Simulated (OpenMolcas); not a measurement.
**NEVPT2(6,6)/ANO-R1 (sfX2C, pt2 variant SC-NEVPT2) run of BPH3Cl (SMILES PBCl)**

Aim: the energy difference between two shapes of BPH3Cl at NEVPT2(6,6)/ANO-R1 (sfX2C, pt2 variant SC-NEVPT2), from 2 runs. 

The results are computed with OpenMolcas 26.06.

### 1 The system as given

BPH3Cl: 6 atoms, total charge 0, spin state singlet. As SMILES, `PBCl`. The coordinates come from a GFN2-xTB relaxation. This is one conformer, not always the lowest.

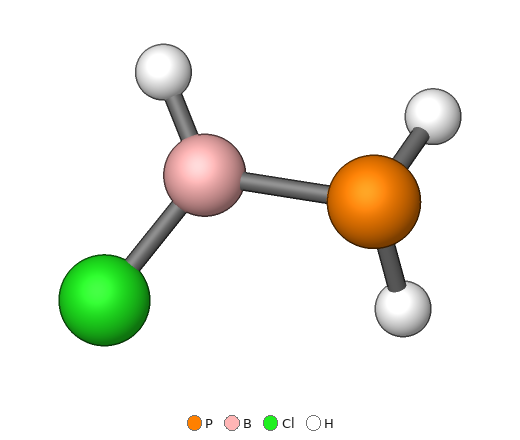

Viewed from a chosen angle; phosphorus orange, boron pink, chlorine green, hydrogen white.

### 2 The energy at NEVPT2(6,6)/ANO-R1 (sfX2C, pt2 variant SC-NEVPT2)

File struct.xyz:

```xyz
6

P     -0.377850     0.516840    -0.948490
B      0.665420    -0.279920     0.403140
Cl     0.669800    -1.964800     0.589550
H     -1.530850    -0.233270    -0.840970
H     -0.846400     1.603250    -0.239160
H      1.419880     0.357890     1.035930
```

File step14.inp:

```
&gateway
coord=struct.xyz
basis=ANO-R1
group=NoSym
&seward
&rasscf
fileorb=$CurrDir/step2.RasOrb
spin=1
nactel=6 0 0
inactive=17
ras2=6
orblisting=Few
orbappear=Compact
&caspt2
sc-nevpt2
```

Run with:

```sh
$ export MOLCAS_MEM=1860
$ pymolcas step14.inp > step14.log
```

Log:

```text
--- Start Module: gateway ---
[...]
--- Stop Module: gateway /rc=_RC_ALL_IS_WELL_ ---
[...]
      Basis functions           65
[...]
--- Start Module: rasscf ---
[...]
      Number of active orbitals                  6
[...]
      Spin quantum number                      0.0
[...]
      Active orbitals                            6
[...]
      Number of CSFs                           175
[...]
      Number of root(s) required                 1
[...]
      Convergence after  4 iterations
[...]
      printout of CI-coefficients larger than  0.05 for root  1
      energy=    -829.006325
      conf/sym  111111     Coeff  Weight
             1  222000  -0.98259 0.96549
            11  220200   0.10915 0.01191
            16  220002   0.05945 0.00353
            43  022020   0.06603 0.00436
            48  2uud0d  -0.07922 0.00628
      Natural orbitals and occupation numbers for root  1
      sym 1:   1.985664   1.984460   1.959970   0.035122   0.014367   0.020417
      ************************************************************************************************************************
      *                                                    Final results                                                     *
[...]
::    RASSCF root number  1 Total energy:   -829.00632509
[...]
      Total electronic charge=   40.000000
      Total            charge=   -0.000000
[...]
      Dipole Moment (debye):
      Origin of the operator (angstrom)=    0.2261   -0.6757   -0.0546
                   X= -5.5310E-01               Y=  6.5810E-01               Z=  3.4886E-01           Total=  9.2775E-01
      Quadrupole Moment (debye*angstrom):
[...]
--- Stop Module: rasscf /rc=_RC_ALL_IS_WELL_ ---
[...]
--- Start Module: caspt2 ---
[...]
      E2 (Variational):          -0.3067973245
[...]
      E2 (Variational):          -0.3060093814
      Total energy:            -829.3123344761
[...]
      Reference weight:           0.88645
[...]
::    SC-NEVPT2 Root  1     Total energy:   -829.31233448
[...]
--- Stop Module: caspt2 /rc=_RC_ALL_IS_WELL_ ---
[...]
```

It took 7.2 s on 1 thread of Arm Neoverse V1, shared host; peak memory 0.42 GiB.

### 3 The distorted shape: the energy at NEVPT2(6,6)/ANO-R1 (sfX2C, pt2 variant SC-NEVPT2)

File step10.inp:

```
* BClH3P NEVPT2
&GATEWAY
Coord
6
angstrom
P       -0.365398       0.545639      -0.933380
B        0.656316      -0.252453       0.424551
Cl       0.665849      -1.980093       0.615098
H       -1.510230      -0.215492      -0.856659
H       -0.842210       1.538880      -0.267390
H        1.435787       0.360710       1.044409
Basis=ANO-R1
Group=NoSym
&SEWARD
&RASSCF
FileOrb=$CurrDir/step2.RasOrb
Spin=1
Nactel=6 0 0
Inactive=17
Ras2=6
OrbListing=Few
OrbAppear=Compact
&CASPT2
SC-NEVPT2
```

Run with:

```sh
$ export MOLCAS_MEM=1860
$ pymolcas step10.inp > step10.log
```

Log:

```text
--- Start Module: gateway ---
[...]
--- Stop Module: gateway /rc=_RC_ALL_IS_WELL_ ---
[...]
      Basis functions           65
[...]
--- Start Module: rasscf ---
[...]
      Number of active orbitals                  6
[...]
      Spin quantum number                      0.0
[...]
      Active orbitals                            6
[...]
      Number of CSFs                           175
[...]
      Number of root(s) required                 1
[...]
      Convergence after 16 iterations
[...]
      printout of CI-coefficients larger than  0.05 for root  1
      energy=    -829.001897
      conf/sym  111111     Coeff  Weight
             1  222000  -0.98208 0.96447
            11  220200   0.11095 0.01231
            16  220002   0.05838 0.00341
            37  ud2020  -0.05341 0.00285
            48  2uud0d  -0.05834 0.00340
            51  u2ud0d  -0.05991 0.00359
      Natural orbitals and occupation numbers for root  1
      sym 1:   1.984823   1.983988   1.959188   0.036027   0.015455   0.020520
      ************************************************************************************************************************
      *                                                    Final results                                                     *
[...]
::    RASSCF root number  1 Total energy:   -829.00189705
[...]
      Total electronic charge=   40.000000
      Total            charge=   -0.000000
[...]
      Dipole Moment (debye):
      Origin of the operator (angstrom)=    0.2284   -0.6680   -0.0351
                   X= -6.4465E-01               Y=  9.8046E-01               Z=  2.6348E-01           Total=  1.2026E+00
      Quadrupole Moment (debye*angstrom):
[...]
--- Stop Module: rasscf /rc=_RC_ALL_IS_WELL_ ---
[...]
--- Start Module: caspt2 ---
[...]
      E2 (Variational):          -0.3049682451
[...]
      E2 (Variational):          -0.3041885675
      Total energy:            -829.3060856129
[...]
      Reference weight:           0.88752
[...]
::    SC-NEVPT2 Root  1     Total energy:   -829.30608561
[...]
--- Stop Module: caspt2 /rc=_RC_ALL_IS_WELL_ ---
[...]
```

Run time: 9.3 s. Hardware: 1 thread of Arm Neoverse V1, shared host; peak memory 0.42 GiB.

### 4 Results

At NEVPT2(6,6)/ANO-R1 (sfX2C, pt2 variant SC-NEVPT2), 11 core orbitals frozen:

| quantity | value |
| --- | --- |
| run 14, NEVPT2(6,6)/ANO-R1: total energy | -829.31233 Eh |
| run 14, NEVPT2(6,6)/ANO-R1: dipole moment (CASSCF density) | 0.93 D |
| distorted shape: total energy | -829.30609 Eh |
| distorted shape: dipole moment (CASSCF density) | 1.20 D |
| energy change with the atoms displaced | 0.170 eV |

**Reading.** With the atoms displaced the energy rises by 0.17 eV (3.9 kcal/mol). The first shape isn't relaxed at this level, so the change isn't measured from a minimum.
